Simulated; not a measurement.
**8 H2O + 1 H2CO in a periodic box: molecular dynamics**

Purpose: to see how the packed molecules move, order and perhaps react. The start is relaxed first. Runs: 60 steps of 0.5 fs under a Langevin thermostat at 350 K; 60 steps of 0.5 fs under a Langevin thermostat and barostat at 350 K and 0 GPa. The molecules were packed at random to 0.961 g/cm³.

Program: an electronic-structure code. Level of theory: DFT r2SCAN+D3(BJ), plane waves, PAW, scalar-relativistic, no spin polarisation. These are calculated values, not measurements.

## 1. The structure to begin with

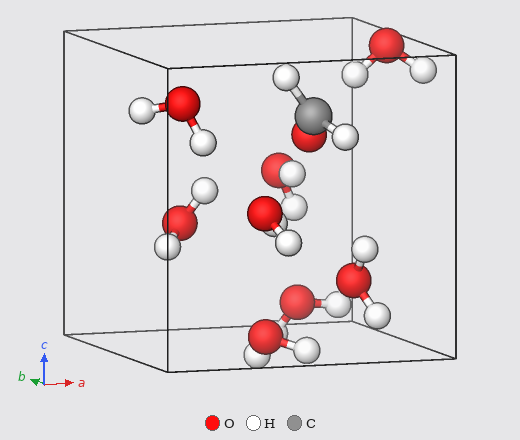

Start, viewed slightly off an axis; oxygen red, hydrogen white, carbon grey. Each atom of the cell is drawn once.

Structure file:

```xyz
28
Lattice="6.7018 0.0000 0.0000 0.0000 6.7018 0.0000 0.0000 0.0000 6.7018" Properties=species:S:1:pos:R:3 pbc="T T T"
O     1.4629    3.5190    2.6348
H     1.8778    3.0751    3.3890
H     0.9262    2.8266    2.2216
O     0.4105    0.4158    5.6970
H    -0.3113    1.0310    5.5002
H     0.8317    0.2662    4.8378
O     4.2507    4.8702    3.5085
H     4.6684    5.0479    2.6529
H     4.2121    3.9035    3.5542
O     2.2203    0.1336    3.2291
H     2.7131    0.8980    2.8961
H     2.5072   -0.5960    2.6602
O     4.7934    1.5418    1.4670
H     5.1535    1.0177    0.7363
H     4.8354    0.9434    2.2275
O     3.3410    3.1945    6.7845
H     3.4377    4.0166    6.2815
H     4.1068    2.6650    6.5177
O     6.2261    3.3986    6.3590
H     6.9791    3.1229    5.8158
H     5.4688    3.3367    5.7583
O     4.7813    5.1453    0.5430
H     4.4396    5.6686   -0.1969
H     5.7433    5.1993    0.4436
O     3.7623    1.5602    4.7289
C     3.4863    0.5060    5.2776
H     3.8758   -0.4626    4.9192
H     2.8310    0.4592    6.1645
```

## 2. Relaxing the start

Input file input.yaml:

```yaml
accuracy: low
crystal:
  lattice:
    - [6.701759, 0.0, 0.0]
    - [0.0, 6.701759, 0.0]
    - [0.0, 0.0, 6.701759]
  atoms:
    - { symbol: O, position: [0.2182839, 0.5250876, 0.3931497] }
    - { symbol: H, position: [0.2802015, 0.4588513, 0.5056936] }
    - { symbol: H, position: [0.1382092, 0.4217703, 0.3314995] }
    - { symbol: O, position: [0.0612476, 0.0620456, 0.8500787] }
    - { symbol: H, position: [-0.0464454, 0.1538422, 0.8207053] }
    - { symbol: H, position: [0.1241064, 0.0397192, 0.72187] }
    - { symbol: O, position: [0.6342634, 0.7267068, 0.5235267] }
    - { symbol: H, position: [0.696591, 0.7532164, 0.3958565] }
    - { symbol: H, position: [0.6285089, 0.5824584, 0.5303442] }
    - { symbol: O, position: [0.3313011, 0.0199278, 0.4818248] }
    - { symbol: H, position: [0.4048272, 0.1340015, 0.4321428] }
    - { symbol: H, position: [0.3741121, -0.0889293, 0.3969453] }
    - { symbol: O, position: [0.7152428, 0.2300537, 0.2188963] }
    - { symbol: H, position: [0.7689712, 0.151861, 0.1098717] }
    - { symbol: H, position: [0.721516, 0.14077, 0.3323699] }
    - { symbol: O, position: [0.4985189, 0.4766686, 1.0123476] }
    - { symbol: H, position: [0.512962, 0.5993278, 0.9372921] }
    - { symbol: H, position: [0.6127956, 0.3976558, 0.9725355] }
    - { symbol: O, position: [0.9290193, 0.507126, 0.9488527] }
    - { symbol: H, position: [1.0413869, 0.4659895, 0.8678064] }
    - { symbol: H, position: [0.8160226, 0.4978904, 0.8592222] }
    - { symbol: O, position: [0.7134456, 0.7677512, 0.0810268] }
    - { symbol: H, position: [0.6624469, 0.8458354, -0.0293778] }
    - { symbol: H, position: [0.8569801, 0.7758061, 0.0661896] }
    - { symbol: O, position: [0.5613932, 0.2328087, 0.7056143] }
    - { symbol: C, position: [0.5202108, 0.0755033, 0.7874951] }
    - { symbol: H, position: [0.5783309, -0.0690195, 0.7340101] }
    - { symbol: H, position: [0.4224277, 0.0685243, 0.91984] }
basis:
  ecutwfc: 500.0
kpoints:
  mp_grid: { grid: [1, 1, 1] }
hamiltonian:
  xc: r2scan
  dispersion: d3bj
scf:
  occupations: { method: fermi_dirac, width: 0.02 }
  lower_state_search: "off"
relax:
  f_tol: 0.3
  max_steps: 15
  adjacent_minimum: "off"
```

On the command line:

```console
dft run input.yaml --threads 1 --pin off --max-ram 3072MiB --backend cpu --events-out ev --progress --plain --runs-dir out
```

The log of the run (excerpt; [...] marks lines left out):

```text
Warning: the engine holds no damping parameters fitted to this dispersion correction and functional, so the run takes those fitted to r2scan beside the three-body term, which d3bj leaves out (hamiltonian.dispersion, under Limitations)
settings of this run that can trade accuracy for cost: accuracy: low. Do not mix this run's numbers with those of runs without the same settings; the input reference describes each key
Warning: RAYON_NUM_THREADS=1 ignored (pool sized by the plan → 1); use --threads N
[...]
Pseudopotentials: kind: paw
Pseudopotential: O, paw, valence charge 6, recommended cutoff 500 eV (meta_gga), O.paw
Pseudopotential: H, paw, valence charge 1, recommended cutoff 500 eV (meta_gga), H.paw
Pseudopotential: C, paw, valence charge 4, recommended cutoff 500 eV (meta_gga), C.paw
Functional definition: r2SCAN
[...]
Symmetry: 1 space group operations
Space group: P1 (ITA 1), of the structure as read, at distance tolerance 6.7e-5 Å
k-points: 1
[...]
SCF iter   1: F=-5654.225640 eV  HF=-5654.857881 eV  |F-HF|=6.32e-1  |Δ(HF+E_count)|=         —  Δρ=7.93e-3  dr2=1.83e-1  dr2_τ=1.57e0  ethr=1.77e-3  ⟨swp⟩=6.0  Hψ=312  notcnv=0  defer=7
[...]
relax step   1: F+E_penalty+E_count = -5654.30812669 eV  Δ(F+E_penalty+E_count) = +0.000e0 eV  max|allowed force component| = 1.834e0 eV/Å  Δτ_max = 0.0000 Å  (7 SCF iters, dr2 threshold 1.00e-4 eV, accepted)
[...]
relax step   5: F+E_penalty+E_count = -5656.42399055 eV  Δ(F+E_penalty+E_count) = -3.911e-1 eV  max|allowed force component| = 1.464e0 eV/Å  Δτ_max = 0.1969 Å  (7 SCF iters, dr2 threshold 1.00e-4 eV, accepted)
[...]
relax step   6: F+E_penalty+E_count = -5656.71687009 eV  Δ(F+E_penalty+E_count) = -2.929e-1 eV  max|allowed force component| = 1.131e0 eV/Å  Δτ_max = 0.2000 Å  (7 SCF iters, dr2 threshold 1.00e-4 eV, accepted)
```

## 3. The output, continued: start relaxed

Output, continued (excerpt; [...] marks lines left out):

```text
[...]
relax step   7: F+E_penalty+E_count = -5656.94604610 eV  Δ(F+E_penalty+E_count) = -2.292e-1 eV  max|allowed force component| = 9.575e-1 eV/Å  Δτ_max = 0.2000 Å  (7 SCF iters, dr2 threshold 1.00e-4 eV, accepted)
[...]
relax step   9: F+E_penalty+E_count = -5657.39538955 eV  Δ(F+E_penalty+E_count) = -2.327e-1 eV  max|allowed force component| = 1.053e0 eV/Å  Δτ_max = 0.1949 Å  (7 SCF iters, dr2 threshold 1.00e-4 eV, accepted)
[...]
    - { symbol: C, position: [0.5607356955972153, 0.14626392127823748, 0.7073969154281505] }
    - { symbol: H, position: [0.6176851194307129, -0.0005137344081562113, 0.6630458193047133] }
    - { symbol: H, position: [0.48263838147062604, 0.15922140897168793, 0.8537084646042169] }
settings of this run that can trade accuracy for cost: accuracy: low. Do not mix this run's numbers with those of runs without the same settings; the input reference describes each key
```

It took 3.6 min on 1 thread of Arm Neoverse V2, shared host; peak memory 0.6 GiB.

The steps of the relaxation:

```csv
step,energy from step 1 (eV/cell),largest force component (eV/Å)
1,0.0000,1.8337
2,-0.8087,1.2386
3,-1.0708,2.4070
4,-1.7247,1.8525
5,-2.1159,1.4639
6,-2.4087,1.1310
7,-2.6379,0.9575
8,-2.8545,1.3142
9,-3.0873,1.0534
10,-3.2896,0.7305
11,-3.4506,0.2890
12,-3.4506,0.2890
13x,-3.0893,3.1081
14,-3.4699,0.7781
15,-3.5577,0.3422
16,-3.6507,0.2390
```

Step 1 is the start. Step 12 solves the same geometry again. 1 step was tried and not accepted (marked x).

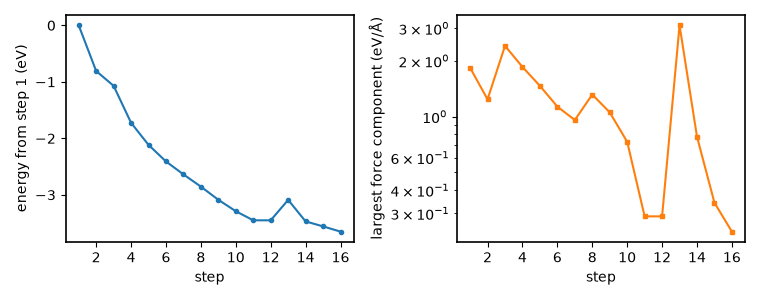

How energy and force went from step to step.

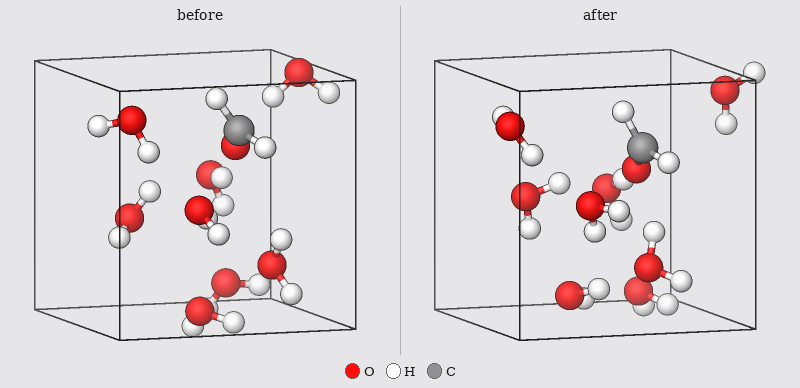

The structure before (left) and after (right), drawn at the same scale. Each atom of the cell is drawn once.

The atom that moved most is H21, by 1.71 Å.

## 4. Run 1

60 steps of 0.5 fs under a Langevin thermostat at 350 K, from the relaxed start.

Input file input.yaml:

```yaml
accuracy: low
crystal:
  lattice:
    - [6.701759, 0.0, 0.0]
    - [0.0, 6.701759, 0.0]
    - [0.0, 0.0, 6.701759]
  atoms:
    - { symbol: O, position: [0.18716743, 0.4844418, 0.48576751] }
    - { symbol: H, position: [0.31413077, 0.442554, 0.53915917] }
    - { symbol: H, position: [0.21982726, 0.52719988, 0.35138144] }
    - { symbol: O, position: [-0.03542563, 0.04938293, 0.83193062] }
    - { symbol: H, position: [-0.01310824, 0.19238323, 0.85119166] }
    - { symbol: H, position: [0.04583518, 0.01558486, 0.71691054] }
    - { symbol: O, position: [0.61324752, 0.71534732, 0.47205952] }
    - { symbol: H, position: [0.67754183, 0.72050418, 0.34228843] }
    - { symbol: H, position: [0.63649291, 0.58277038, 0.52384431] }
    - { symbol: O, position: [0.27949741, -0.0211587, 0.50723645] }
    - { symbol: H, position: [0.32585698, 0.05480849, 0.39286506] }
    - { symbol: H, position: [0.35488635, -0.14521471, 0.49771624] }
    - { symbol: O, position: [0.6019806, 0.18975937, 0.2183478] }
    - { symbol: H, position: [0.71119104, 0.11057764, 0.1691141] }
    - { symbol: H, position: [0.63777949, 0.22662202, 0.35556466] }
    - { symbol: O, position: [0.3838959, 0.5129378, 1.0762971] }
    - { symbol: H, position: [0.48093696, 0.6163289, 1.04742268] }
    - { symbol: H, position: [0.46584831, 0.39805564, 1.11298316] }
    - { symbol: O, position: [1.02297591, 0.46216848, 0.87840356] }
    - { symbol: H, position: [1.1541466, 0.48287038, 0.94057867] }
    - { symbol: H, position: [1.0416726, 0.49908352, 0.73892999] }
    - { symbol: O, position: [0.7593897, 0.7466248, 0.04873814] }
    - { symbol: H, position: [0.8205466, 0.85603709, -0.02390725] }
    - { symbol: H, position: [0.84189126, 0.634538, 0.0051488] }
    - { symbol: O, position: [0.58761347, 0.2940712, 0.60350605] }
    - { symbol: C, position: [0.5607357, 0.14626392, 0.70739692] }
    - { symbol: H, position: [0.61768512, -0.00051373, 0.66304582] }
    - { symbol: H, position: [0.48263838, 0.15922141, 0.85370846] }
basis:
  ecutwfc: 500.0
kpoints:
  mp_grid: { grid: [1, 1, 1] }
hamiltonian:
  xc: r2scan
  dispersion: d3bj
scf:
  occupations: { method: fermi_dirac, width: 0.02 }
  lower_state_search: "off"
md:
  timestep: 0.5
  n_steps: 60
  ensemble: nvt_langevin
  temperature: 350.0
  initial_velocities: maxwell_boltzmann
  seed: 601517
  friction: 0.02
```

On the command line:

```console
dft run input.yaml --threads 1 --pin off --max-ram 3072MiB --backend cpu --events-out ev --progress --plain --runs-dir out
```

The log of the run (excerpt; [...] marks lines left out):

```text
Warning: md: disabling space-group detection — thermal motion breaks the input geometry's symmetry, so no spatial operation reduces the k-mesh or symmetrises the density; time reversal is kept, so that k and −k are solved as one point where they differ and the mesh holds both, and exact [...]
Warning: the engine holds no damping parameters fitted to this dispersion correction and functional, so the run takes those fitted to r2scan beside the three-body term, which d3bj leaves out (hamiltonian.dispersion, under Limitations)
settings of this run that can trade accuracy for cost: accuracy: low. Do not mix this run's numbers with those of runs without the same settings; the input reference describes each key
[...]
Warning: RAYON_NUM_THREADS=1 ignored (pool sized by the plan → 1); use --threads N
[...]
Crystal: 28 atoms, lattice volume = 301.000 Å³
Basis set: ecut = 500 eV, 7689 PW (Γ), exchange–correlation on 150×150×150 points (27 copies of the dense FFT grid, shifted against one another)
Bands: 66, of which v1, the nominal top of the filled ones, is band 38 counted from 1 (37 counted from 0)
Symmetry: 1 space group operations
k-points: 1
[...]
SCF iter   1: F=-5657.900289 eV  HF=-5658.507572 eV  |F-HF|=6.07e-1  |Δ(HF+E_count)|=         —  Δρ=6.69e-3  dr2=1.34e-1  dr2_τ=1.49e0  ethr=1.77e-3  ⟨swp⟩=6.0  Hψ=312  notcnv=0  defer=8
[...]
md step     0: t =     0.00 fs  T =   337.5 K  F+E_penalty+E_count = -5657.95882500 eV  E_kin = 1.221507 eV  (9 SCF iters)
[...]
SCF iter   8: F=-5657.932827 eV  HF=-5657.932827 eV  |F-HF|=3.61e-9  |Δ(HF+E_count)|=   1.65e-7  Δρ=3.04e-6  dr2=2.09e-8  dr2_τ=2.98e-9  ethr=3.68e-11  ⟨swp⟩=5.0  Hψ=188  notcnv=0
[...]
[...]
```

## 5. The log goes on: dynamics from the start

Output, continued (excerpt; [...] marks lines left out):

```text
md step     1: t =     0.50 fs  T =   323.4 K  F+E_penalty+E_count = -5657.93282722 eV  E_kin = 1.170323 eV  (8 SCF iters)
[...]
md step    16: t =     8.00 fs  T =   248.1 K  F+E_penalty+E_count = -5657.46930911 eV  E_kin = 0.897900 eV  (6 SCF iters)
[...]
md step    31: t =    15.50 fs  T =   194.9 K  F+E_penalty+E_count = -5657.25204638 eV  E_kin = 0.705244 eV  (6 SCF iters)
[...]
  atom   6  H     -0.65524723    -0.31272291     0.65908564
  atom   7  O      0.45138562     0.13755325    -0.18652833
  atom   8  H     -0.36451548     0.14731361    -0.14690599
[...]
--- MD trajectory: 60 steps, t = 0.0 → 30.0 fs ---
  final state: T = 235.7 K   F+E_penalty+E_count = -5657.31368338 eV   E_kin = 0.853119 eV
settings of this run that can trade accuracy for cost: accuracy: low. Do not mix this run's numbers with those of runs without the same settings; the input reference describes each key
```

It took 12 min on 1 thread of Arm Neoverse V2, shared host; peak memory 0.62 GiB.

## 6. What the atoms did

The trajectory, every 3 steps (energies from step 0); msd is the mean square displacement from the start, the centre of mass held:

```csv
time (fs),T (K),potential energy change (meV/atom),msd H (Å²),msd C (Å²),msd O (Å²)
0.0,338,0.0,0.000,0.000,0.000
1.5,290,6.6,0.002,0.000,0.000
3.0,265,10.8,0.007,0.001,0.000
4.5,300,7.4,0.014,0.001,0.001
6.0,270,12.8,0.023,0.002,0.001
7.5,245,18.0,0.034,0.002,0.002
9.0,272,15.4,0.045,0.002,0.002
10.5,281,18.3,0.057,0.003,0.003
12.0,227,22.6,0.068,0.003,0.005
13.5,214,22.9,0.077,0.004,0.006
15.0,190,24.6,0.085,0.005,0.007
16.5,208,26.7,0.090,0.005,0.008
18.0,219,26.5,0.096,0.006,0.009
19.5,235,26.2,0.103,0.008,0.010
21.0,233,24.7,0.108,0.010,0.012
22.5,260,22.0,0.111,0.014,0.013
24.0,259,22.4,0.112,0.018,0.014
25.5,227,23.3,0.114,0.021,0.015
27.0,227,24.1,0.118,0.022,0.017
28.5,211,24.1,0.122,0.023,0.018
30.0,236,23.0,0.125,0.025,0.019
```

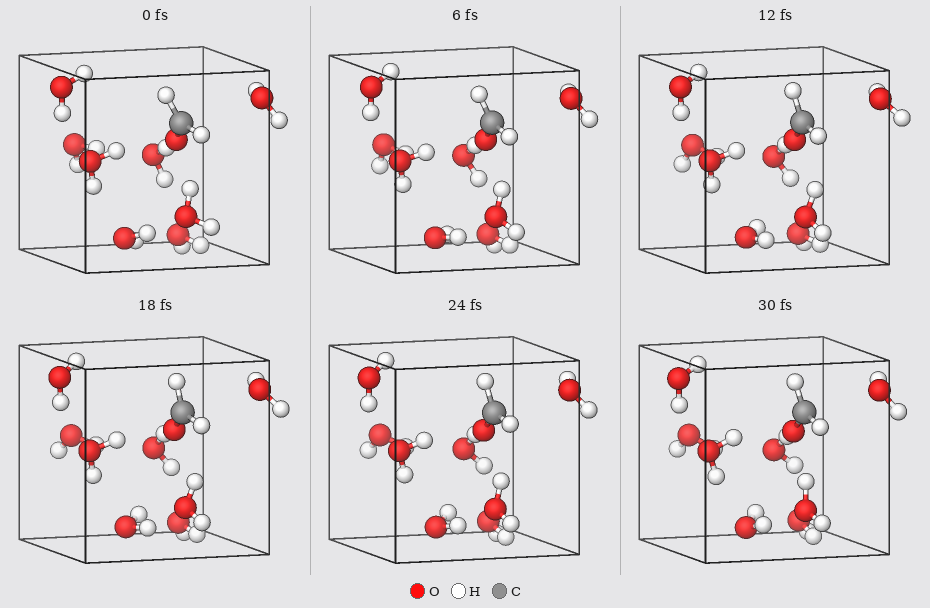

Six frames of the run, seen slightly off an axis. Each atom of the cell is drawn once. Atoms are followed across the cell's faces. Sticks are the contacts of the first frame, kept unless stretched by 40 %.

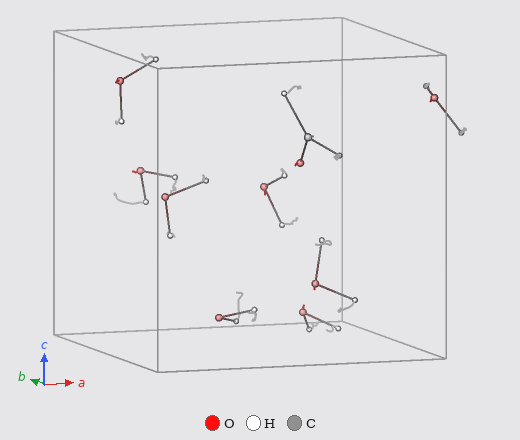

The track of every atom over the whole run, drawn from its starting place (pale balls).

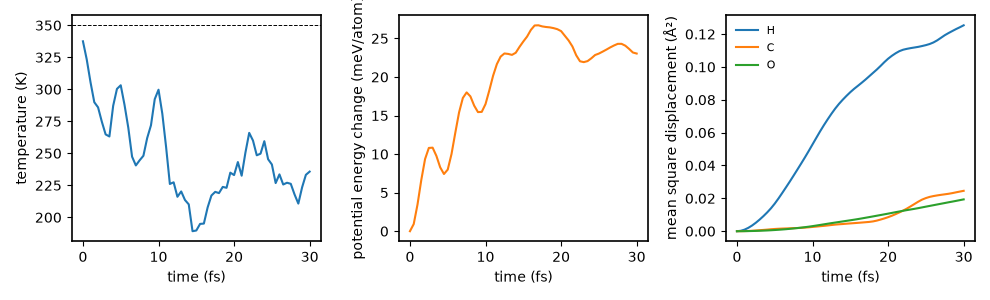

Traces against time; each panel has its own scale. The dashed line is the set temperature.

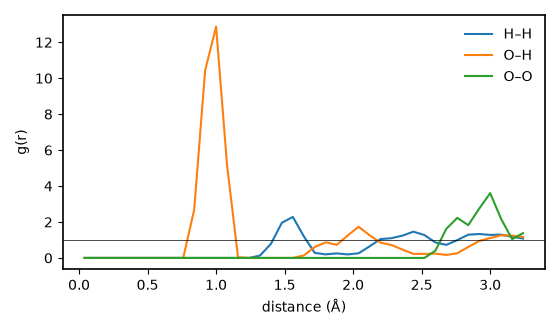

Pair distribution functions over the second half of the run, in bins of 0.08 Å, lightly smoothed, out to 3.4 Å.

First peaks of g(r) (not always the tallest), and, where a minimum follows, the mean number of second-named atoms round a first-named one up to the next minimum:

```csv
pair,peak (Å),height,minimum (Å),neighbours
H–H,1.56,2.3,1.80,0.9
O–H,1.00,12.9,1.24,1.8
```

(Continued in part 2 of 3.)
